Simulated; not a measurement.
# Al2NH7O: molecular dynamics (part 1 of 4)

Al2NH7O, computed with RHF/6-31G*.

It belongs to a series of runs on one base structure; here: dynamics from the highest image of the converged band. Figures and captions count atoms from 1; the log counts them from 0 in places.

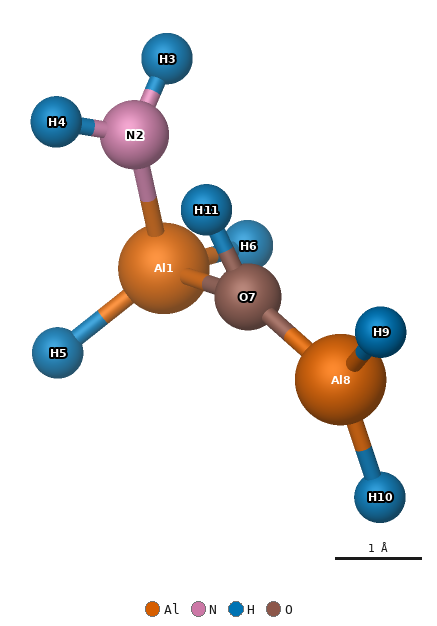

Figure 1. The input geometry (ball-and-stick view, seen at a tilt; atoms are numbered from 1 in the order of the input). Sticks mark near contacts. Bond lengths as drawn: Al–H 1.57 to 1.59 Å, Al–N 1.93 Å, Al–O 1.71 to 1.89 Å, H–N 1.00 Å and H–O 1.14 Å.

**Results in brief**

- outcome: finished
- mean temperature over the second half: 201 K
- trajectory: 200 steps, 100 fs
- ensemble: nve
- temperature in the input: 100.0 K
- time step: 0.5 fs
- potential energy (last step): −16796.5387 eV
- mean-field energy (last step): −16796.5387 eV
- largest force (length of the vector) (last step): 1.097 eV/Å
- hardware: 1 thread of Arm Neoverse V1, 24 GiB of memory available, shared host
- wall time: 5 min
- peak memory: 0.14 GiB

**Remarks**

So short a trajectory is not equilibrated.

**The input**
```yaml
crystal:
  periodic: [false, false, false]
  atoms:
    - { symbol: Al, position_ang: [0.336789, 0.473226, 0.208436] }
    - { symbol: "N", position_ang: [-0.190853, -0.257681, 1.918522] }
    - { symbol: H, position_ang: [-0.716783, -1.110129, 1.961354] }
    - { symbol: H, position_ang: [0.452169, -0.247335, 2.687745] }
    - { symbol: H, position_ang: [1.791184, 1.118745, 0.197873] }
    - { symbol: H, position_ang: [-0.214033, -0.340947, -1.043626] }
    - { symbol: O, position_ang: [-0.959279, 1.702634, 0.839284] }
    - { symbol: Al, position_ang: [-1.929984, 3.096587, 0.613754] }
    - { symbol: H, position_ang: [-2.977884, 3.442884, 1.739661] }
    - { symbol: H, position_ang: [-1.717527, 3.941666, -0.697585] }
    - { symbol: H, position_ang: [-0.8989, 0.917552, 1.666783] }
basis:
  gaussian: { orbitals: "6-31G*" }
hamiltonian:
  xc: hf
md:
  timestep: 0.5
  n_steps: 200
  ensemble: nve
  temperature: 100.0
  initial_velocities: maxwell_boltzmann
  seed: 5215
```

Run as:
```bash
dft run input.yaml --threads 1 --pin off --max-ram 2048MiB --backend cpu --events-out ev --progress --plain --runs-dir out
```

**What the program printed**
```
Engine: dft, aarch64-unknown-linux-gnu
Functional definition: HF
  exchange = exact_x
  correlation = 0
876 factors; integrals over basis functions are off by at most 5.0e-4 eV
mean field evaluation 1: about -16792.5605 eV, gradient 4.3e1 eV
mean field evaluation 2: about -16792.6122 eV, gradient 4.3e1 eV
mean field evaluation 4: about -16796.3745 eV, gradient 3.3e0 eV
mean field evaluation 8: about -16796.4143 eV, gradient 1.2e-4 eV
mean field -16796.41432734 eV, -617.2568415111 hartree, gradient 8.0e-6 eV, S^2 0.000000; 0 other end points of the search recorded, 0 dependent functions left out
the calculation of the forces begins
reference -16796.41432734 eV, -617.2568415111 hartree; 24, 24 occupied and 58, 58 virtual orbitals, 876 factors
md step     0: t =     0.00 fs  T =   100.0 K  F+E_penalty+E_count = -16796.41432734 eV  E_kin = 0.116334 eV  conserved = -16796.29799334 eV  (31 SCF iters)
these checks for a lower state are left out or cut short: starts, cluster_reference, orbital_swaps, neighbouring_geometries, increment
876 factors; integrals over basis functions are off by at most 5.0e-4 eV
mean field evaluation 16: about -16796.4125 eV, gradient 9.8e-6 eV
mean field -16796.41249611 eV, -617.2567742146 hartree, gradient 1.1e-5 eV, S^2 0.000000; 0 other end points of the search recorded, 0 dependent functions left out
the calculation of the forces begins
reference -16796.41249611 eV, -617.2567742146 hartree; 24, 24 occupied and 58, 58 virtual orbitals, 876 factors
md step     1: t =     0.50 fs  T =    98.4 K  F+E_penalty+E_count = -16796.41249611 eV  E_kin = 0.114521 eV  conserved = -16796.29797534 eV  (24 SCF iters)
[... from here on the SCF iterations and repeated set-up lines of each step are left out, up to the last step ...]
md step     2: t =     1.00 fs  T =    94.0 K  F+E_penalty+E_count = -16796.40729263 eV  E_kin = 0.109369 eV  conserved = -16796.29792380 eV  (25 SCF iters)
md step     3: t =     1.50 fs  T =    87.4 K  F+E_penalty+E_count = -16796.39953048 eV  E_kin = 0.101678 eV  conserved = -16796.29785218 eV  (25 SCF iters)
md step     4: t =     2.00 fs  T =    79.6 K  F+E_penalty+E_count = -16796.39034126 eV  E_kin = 0.092564 eV  conserved = -16796.29777697 eV  (24 SCF iters)
md step     5: t =     2.50 fs  T =    71.5 K  F+E_penalty+E_count = -16796.38091398 eV  E_kin = 0.083201 eV  conserved = -16796.29771266 eV  (25 SCF iters)
md step     6: t =     3.00 fs  T =    64.1 K  F+E_penalty+E_count = -16796.37226607 eV  E_kin = 0.074598 eV  conserved = -16796.29766766 eV  (26 SCF iters)
md step     7: t =     3.50 fs  T =    58.0 K  F+E_penalty+E_count = -16796.36510960 eV  E_kin = 0.067467 eV  conserved = -16796.29764304 eV  (26 SCF iters)
md step     8: t =     4.00 fs  T =    53.5 K  F+E_penalty+E_count = -16796.35983629 eV  E_kin = 0.062203 eV  conserved = -16796.29763330 eV  (24 SCF iters)
md step     9: t =     4.50 fs  T =    50.7 K  F+E_penalty+E_count = -16796.35660321 eV  E_kin = 0.058973 eV  conserved = -16796.29763040 eV  (24 SCF iters)
md step    10: t =     5.00 fs  T =    49.7 K  F+E_penalty+E_count = -16796.35545973 eV  E_kin = 0.057832 eV  conserved = -16796.29762790 eV  (24 SCF iters)
md step    11: t =     5.50 fs  T =    50.6 K  F+E_penalty+E_count = -16796.35644281 eV  E_kin = 0.058817 eV  conserved = -16796.29762580 eV  (25 SCF iters)
md step    12: t =     6.00 fs  T =    53.3 K  F+E_penalty+E_count = -16796.35957852 eV  E_kin = 0.061948 eV  conserved = -16796.29763032 eV  (25 SCF iters)
md step    13: t =     6.50 fs  T =    57.7 K  F+E_penalty+E_count = -16796.36478791 eV  E_kin = 0.067138 eV  conserved = -16796.29764991 eV  (25 SCF iters)
md step    14: t =     7.00 fs  T =    63.7 K  F+E_penalty+E_count = -16796.37175970 eV  E_kin = 0.074071 eV  conserved = -16796.29768876 eV  (24 SCF iters)
md step    15: t =     7.50 fs  T =    70.6 K  F+E_penalty+E_count = -16796.37988984 eV  E_kin = 0.082148 eV  conserved = -16796.29774197 eV  (24 SCF iters)
md step    16: t =     8.00 fs  T =    77.8 K  F+E_penalty+E_count = -16796.38835994 eV  E_kin = 0.090564 eV  conserved = -16796.29779625 eV  (25 SCF iters)
md step    17: t =     8.50 fs  T =    84.7 K  F+E_penalty+E_count = -16796.39634439 eV  E_kin = 0.098509 eV  conserved = -16796.29783540 eV  (25 SCF iters)
md step    18: t =     9.00 fs  T =    90.6 K  F+E_penalty+E_count = -16796.40325829 eV  E_kin = 0.105410 eV  conserved = -16796.29784847 eV  (33 SCF iters)
md step    19: t =     9.50 fs  T =    95.5 K  F+E_penalty+E_count = -16796.40892905 eV  E_kin = 0.111095 eV  conserved = -16796.29783392 eV  (33 SCF iters)
md step    20: t =    10.00 fs  T =    99.6 K  F+E_penalty+E_count = -16796.41362021 eV  E_kin = 0.115820 eV  conserved = -16796.29780023 eV  (31 SCF iters)
md step    21: t =    10.50 fs  T =   103.3 K  F+E_penalty+E_count = -16796.41790364 eV  E_kin = 0.120143 eV  conserved = -16796.29776114 eV  (31 SCF iters)
md step    22: t =    11.00 fs  T =   107.2 K  F+E_penalty+E_count = -16796.42244365 eV  E_kin = 0.124713 eV  conserved = -16796.29773018 eV  (31 SCF iters)
md step    23: t =    11.50 fs  T =   111.8 K  F+E_penalty+E_count = -16796.42778050 eV  E_kin = 0.130064 eV  conserved = -16796.29771601 eV  (32 SCF iters)
md step    24: t =    12.00 fs  T =   117.3 K  F+E_penalty+E_count = -16796.43419062 eV  E_kin = 0.136471 eV  conserved = -16796.29771982 eV  (31 SCF iters)
md step    25: t =    12.50 fs  T =   123.7 K  F+E_penalty+E_count = -16796.44166335 eV  E_kin = 0.143928 eV  conserved = -16796.29773577 eV  (31 SCF iters)
md step    26: t =    13.00 fs  T =   130.9 K  F+E_penalty+E_count = -16796.44998420 eV  E_kin = 0.152229 eV  conserved = -16796.29775545 eV  (31 SCF iters)
md step    27: t =    13.50 fs  T =   138.5 K  F+E_penalty+E_count = -16796.45886554 eV  E_kin = 0.161093 eV  conserved = -16796.29777214 eV  (31 SCF iters)
md step    28: t =    14.00 fs  T =   146.4 K  F+E_penalty+E_count = -16796.46805079 eV  E_kin = 0.170266 eV  conserved = -16796.29778484 eV  (31 SCF iters)
md step    29: t =    14.50 fs  T =   154.3 K  F+E_penalty+E_count = -16796.47733310 eV  E_kin = 0.179535 eV  conserved = -16796.29779851 eV  (32 SCF iters)
md step    30: t =    15.00 fs  T =   162.2 K  F+E_penalty+E_count = -16796.48648609 eV  E_kin = 0.188666 eV  conserved = -16796.29782000 eV  (31 SCF iters)
md step    31: t =    15.50 fs  T =   169.6 K  F+E_penalty+E_count = -16796.49516613 eV  E_kin = 0.197314 eV  conserved = -16796.29785183 eV  (31 SCF iters)
md step    32: t =    16.00 fs  T =   176.2 K  F+E_penalty+E_count = -16796.50287644 eV  E_kin = 0.204988 eV  conserved = -16796.29788865 eV  (24 SCF iters)
md step    33: t =    16.50 fs  T =   181.5 K  F+E_penalty+E_count = -16796.50905171 eV  E_kin = 0.211134 eV  conserved = -16796.29791798 eV  (24 SCF iters)
md step    34: t =    17.00 fs  T =   185.1 K  F+E_penalty+E_count = -16796.51324976 eV  E_kin = 0.215324 eV  conserved = -16796.29792579 eV  (25 SCF iters)
md step    35: t =    17.50 fs  T =   186.9 K  F+E_penalty+E_count = -16796.51536286 eV  E_kin = 0.217459 eV  conserved = -16796.29790423 eV  (25 SCF iters)
md step    36: t =    18.00 fs  T =   187.3 K  F+E_penalty+E_count = -16796.51573691 eV  E_kin = 0.217881 eV  conserved = -16796.29785631 eV  (24 SCF iters)
md step    37: t =    18.50 fs  T =   186.8 K  F+E_penalty+E_count = -16796.51512744 eV  E_kin = 0.217333 eV  conserved = -16796.29779490 eV  (25 SCF iters)
md step    38: t =    19.00 fs  T =   186.3 K  F+E_penalty+E_count = -16796.51450047 eV  E_kin = 0.216763 eV  conserved = -16796.29773787 eV  (24 SCF iters)
md step    39: t =    19.50 fs  T =   186.6 K  F+E_penalty+E_count = -16796.51475444 eV  E_kin = 0.217053 eV  conserved = -16796.29770101 eV  (25 SCF iters)
md step    40: t =    20.00 fs  T =   188.1 K  F+E_penalty+E_count = -16796.51647370 eV  E_kin = 0.218781 eV  conserved = -16796.29769220 eV  (25 SCF iters)
md step    41: t =    20.50 fs  T =   190.9 K  F+E_penalty+E_count = -16796.51980775 eV  E_kin = 0.222099 eV  conserved = -16796.29770831 eV  (24 SCF iters)
md step    42: t =    21.00 fs  T =   194.9 K  F+E_penalty+E_count = -16796.52452042 eV  E_kin = 0.226783 eV  conserved = -16796.29773699 eV  (25 SCF iters)
md step    43: t =    21.50 fs  T =   199.8 K  F+E_penalty+E_count = -16796.53017858 eV  E_kin = 0.232415 eV  conserved = -16796.29776311 eV  (25 SCF iters)
md step    44: t =    22.00 fs  T =   205.1 K  F+E_penalty+E_count = -16796.53638295 eV  E_kin = 0.238606 eV  conserved = -16796.29777668 eV  (25 SCF iters)
md step    45: t =    22.50 fs  T =   210.7 K  F+E_penalty+E_count = -16796.54291859 eV  E_kin = 0.245140 eV  conserved = -16796.29777865 eV  (24 SCF iters)
md step    46: t =    23.00 fs  T =   216.6 K  F+E_penalty+E_count = -16796.54974136 eV  E_kin = 0.251962 eV  conserved = -16796.29777962 eV  (24 SCF iters)
md step    47: t =    23.50 fs  T =   222.7 K  F+E_penalty+E_count = -16796.55681670 eV  E_kin = 0.259024 eV  conserved = -16796.29779287 eV  (33 SCF iters)
md step    48: t =    24.00 fs  T =   228.7 K  F+E_penalty+E_count = -16796.56392205 eV  E_kin = 0.266098 eV  conserved = -16796.29782430 eV  (23 SCF iters)
md step    49: t =    24.50 fs  T =   234.4 K  F+E_penalty+E_count = -16796.57055757 eV  E_kin = 0.272689 eV  conserved = -16796.29786812 eV  (24 SCF iters)
md step    50: t =    25.00 fs  T =   239.1 K  F+E_penalty+E_count = -16796.57603964 eV  E_kin = 0.278131 eV  conserved = -16796.29790861 eV  (23 SCF iters)
md step    51: t =    25.50 fs  T =   242.2 K  F+E_penalty+E_count = -16796.57974329 eV  E_kin = 0.281815 eV  conserved = -16796.29792804 eV  (24 SCF iters)
md step    52: t =    26.00 fs  T =   243.7 K  F+E_penalty+E_count = -16796.58137280 eV  E_kin = 0.283457 eV  conserved = -16796.29791589 eV  (25 SCF iters)
md step    53: t =    26.50 fs  T =   243.5 K  F+E_penalty+E_count = -16796.58112628 eV  E_kin = 0.283253 eV  conserved = -16796.29787328 eV  (25 SCF iters)
md step    54: t =    27.00 fs  T =   242.3 K  F+E_penalty+E_count = -16796.57967869 eV  E_kin = 0.281866 eV  conserved = -16796.29781239 eV  (23 SCF iters)
md step    55: t =    27.50 fs  T =   240.9 K  F+E_penalty+E_count = -16796.57798860 eV  E_kin = 0.280236 eV  conserved = -16796.29775218 eV  (24 SCF iters)
md step    56: t =    28.00 fs  T =   240.1 K  F+E_penalty+E_count = -16796.57700212 eV  E_kin = 0.279291 eV  conserved = -16796.29771089 eV  (23 SCF iters)
md step    57: t =    28.50 fs  T =   240.4 K  F+E_penalty+E_count = -16796.57736431 eV  E_kin = 0.279664 eV  conserved = -16796.29770002 eV  (24 SCF iters)
md step    58: t =    29.00 fs  T =   242.0 K  F+E_penalty+E_count = -16796.57923929 eV  E_kin = 0.281519 eV  conserved = -16796.29771998 eV  (23 SCF iters)
md step    59: t =    29.50 fs  T =   244.6 K  F+E_penalty+E_count = -16796.58230482 eV  E_kin = 0.284545 eV  conserved = -16796.29775995 eV  (25 SCF iters)
md step    60: t =    30.00 fs  T =   247.7 K  F+E_penalty+E_count = -16796.58592440 eV  E_kin = 0.288123 eV  conserved = -16796.29780175 eV  (24 SCF iters)
md step    61: t =    30.50 fs  T =   250.7 K  F+E_penalty+E_count = -16796.58943253 eV  E_kin = 0.291605 eV  conserved = -16796.29782758 eV  (25 SCF iters)
md step    62: t =    31.00 fs  T =   253.2 K  F+E_penalty+E_count = -16796.59241287 eV  E_kin = 0.294585 eV  conserved = -16796.29782813 eV  (25 SCF iters)
md step    63: t =    31.50 fs  T =   255.3 K  F+E_penalty+E_count = -16796.59484100 eV  E_kin = 0.297034 eV  conserved = -16796.29780749 eV  (25 SCF iters)
md step    64: t =    32.00 fs  T =   257.2 K  F+E_penalty+E_count = -16796.59701994 eV  E_kin = 0.299239 eV  conserved = -16796.29778118 eV  (23 SCF iters)
md step    65: t =    32.50 fs  T =   259.2 K  F+E_penalty+E_count = -16796.59934456 eV  E_kin = 0.301578 eV  conserved = -16796.29776664 eV  (24 SCF iters)
md step    66: t =    33.00 fs  T =   261.5 K  F+E_penalty+E_count = -16796.60203363 eV  E_kin = 0.304260 eV  conserved = -16796.29777316 eV  (24 SCF iters)
md step    67: t =    33.50 fs  T =   264.1 K  F+E_penalty+E_count = -16796.60498669 eV  E_kin = 0.307190 eV  conserved = -16796.29779646 eV  (24 SCF iters)
md step    68: t =    34.00 fs  T =   266.5 K  F+E_penalty+E_count = -16796.60784662 eV  E_kin = 0.310025 eV  conserved = -16796.29782187 eV  (23 SCF iters)
md step    69: t =    34.50 fs  T =   268.5 K  F+E_penalty+E_count = -16796.61022397 eV  E_kin = 0.312391 eV  conserved = -16796.29783294 eV  (24 SCF iters)
md step    70: t =    35.00 fs  T =   270.0 K  F+E_penalty+E_count = -16796.61195109 eV  E_kin = 0.314131 eV  conserved = -16796.29782010 eV  (24 SCF iters)
md step    71: t =    35.50 fs  T =   271.2 K  F+E_penalty+E_count = -16796.61322994 eV  E_kin = 0.315444 eV  conserved = -16796.29778558 eV  (23 SCF iters)
md step    72: t =    36.00 fs  T =   272.4 K  F+E_penalty+E_count = -16796.61459921 eV  E_kin = 0.316857 eV  conserved = -16796.29774200 eV  (24 SCF iters)
md step    73: t =    36.50 fs  T =   274.2 K  F+E_penalty+E_count = -16796.61673676 eV  E_kin = 0.319030 eV  conserved = -16796.29770723 eV  (24 SCF iters)
md step    74: t =    37.00 fs  T =   277.2 K  F+E_penalty+E_count = -16796.62018010 eV  E_kin = 0.322483 eV  conserved = -16796.29769711 eV  (24 SCF iters)
md step    75: t =    37.50 fs  T =   281.4 K  F+E_penalty+E_count = -16796.62507781 eV  E_kin = 0.327359 eV  conserved = -16796.29771906 eV  (32 SCF iters)
md step    76: t =    38.00 fs  T =   286.5 K  F+E_penalty+E_count = -16796.63107344 eV  E_kin = 0.333305 eV  conserved = -16796.29776875 eV  (24 SCF iters)
md step    77: t =    38.50 fs  T =   291.9 K  F+E_penalty+E_count = -16796.63737600 eV  E_kin = 0.339545 eV  conserved = -16796.29783072 eV  (25 SCF iters)
md step    78: t =    39.00 fs  T =   296.7 K  F+E_penalty+E_count = -16796.64300134 eV  E_kin = 0.345117 eV  conserved = -16796.29788451 eV  (25 SCF iters)
md step    79: t =    39.50 fs  T =   300.1 K  F+E_penalty+E_count = -16796.64708980 eV  E_kin = 0.349176 eV  conserved = -16796.29791387 eV  (24 SCF iters)
md step    80: t =    40.00 fs  T =   301.9 K  F+E_penalty+E_count = -16796.64915832 eV  E_kin = 0.351244 eV  conserved = -16796.29791457 eV  (25 SCF iters)
md step    81: t =    40.50 fs  T =   301.9 K  F+E_penalty+E_count = -16796.64916666 eV  E_kin = 0.351270 eV  conserved = -16796.29789626 eV  (25 SCF iters)
md step    82: t =    41.00 fs  T =   300.4 K  F+E_penalty+E_count = -16796.64737449 eV  E_kin = 0.349499 eV  conserved = -16796.29787536 eV  (24 SCF iters)
md step    83: t =    41.50 fs  T =   297.6 K  F+E_penalty+E_count = -16796.64409380 eV  E_kin = 0.346229 eV  conserved = -16796.29786436 eV  (24 SCF iters)
md step    84: t =    42.00 fs  T =   293.7 K  F+E_penalty+E_count = -16796.63950116 eV  E_kin = 0.341637 eV  conserved = -16796.29786383 eV  (25 SCF iters)
md step    85: t =    42.50 fs  T =   288.6 K  F+E_penalty+E_count = -16796.63362411 eV  E_kin = 0.335760 eV  conserved = -16796.29786406 eV  (25 SCF iters)
md step    86: t =    43.00 fs  T =   282.5 K  F+E_penalty+E_count = -16796.62648485 eV  E_kin = 0.328632 eV  conserved = -16796.29785276 eV  (25 SCF iters)
md step    87: t =    43.50 fs  T =   275.5 K  F+E_penalty+E_count = -16796.61828483 eV  E_kin = 0.320461 eV  conserved = -16796.29782356 eV  (25 SCF iters)
md step    88: t =    44.00 fs  T =   268.0 K  F+E_penalty+E_count = -16796.60950126 eV  E_kin = 0.311721 eV  conserved = -16796.29777993 eV  (25 SCF iters)
md step    89: t =    44.50 fs  T =   260.5 K  F+E_penalty+E_count = -16796.60083314 eV  E_kin = 0.303100 eV  conserved = -16796.29773324 eV  (25 SCF iters)
md step    90: t =    45.00 fs  T =   253.9 K  F+E_penalty+E_count = -16796.59302194 eV  E_kin = 0.295324 eV  conserved = -16796.29769796 eV  (25 SCF iters)
md step    91: t =    45.50 fs  T =   248.4 K  F+E_penalty+E_count = -16796.58662748 eV  E_kin = 0.288943 eV  conserved = -16796.29768492 eV  (25 SCF iters)
md step    92: t =    46.00 fs  T =   244.3 K  F+E_penalty+E_count = -16796.58185832 eV  E_kin = 0.284162 eV  conserved = -16796.29769674 eV  (26 SCF iters)
md step    93: t =    46.50 fs  T =   241.4 K  F+E_penalty+E_count = -16796.57853122 eV  E_kin = 0.280805 eV  conserved = -16796.29772638 eV  (25 SCF iters)
md step    94: t =    47.00 fs  T =   239.3 K  F+E_penalty+E_count = -16796.57618399 eV  E_kin = 0.278425 eV  conserved = -16796.29775941 eV  (25 SCF iters)
md step    95: t =    47.50 fs  T =   237.7 K  F+E_penalty+E_count = -16796.57430113 eV  E_kin = 0.276520 eV  conserved = -16796.29778065 eV  (25 SCF iters)
md step    96: t =    48.00 fs  T =   236.2 K  F+E_penalty+E_count = -16796.57254784 eV  E_kin = 0.274766 eV  conserved = -16796.29778198 eV  (24 SCF iters)
md step    97: t =    48.50 fs  T =   234.8 K  F+E_penalty+E_count = -16796.57088992 eV  E_kin = 0.273122 eV  conserved = -16796.29776791 eV  (25 SCF iters)
md step    98: t =    49.00 fs  T =   233.6 K  F+E_penalty+E_count = -16796.56952645 eV  E_kin = 0.271774 eV  conserved = -16796.29775224 eV  (25 SCF iters)
md step    99: t =    49.50 fs  T =   232.9 K  F+E_penalty+E_count = -16796.56868069 eV  E_kin = 0.270932 eV  conserved = -16796.29774899 eV  (24 SCF iters)
md step   100: t =    50.00 fs  T =   232.6 K  F+E_penalty+E_count = -16796.56838992 eV  E_kin = 0.270627 eV  conserved = -16796.29776262 eV  (25 SCF iters)
md step   101: t =    50.50 fs  T =   232.7 K  F+E_penalty+E_count = -16796.56843780 eV  E_kin = 0.270652 eV  conserved = -16796.29778588 eV  (33 SCF iters)
md step   102: t =    51.00 fs  T =   232.7 K  F+E_penalty+E_count = -16796.56846411 eV  E_kin = 0.270658 eV  conserved = -16796.29780561 eV  (24 SCF iters)
```
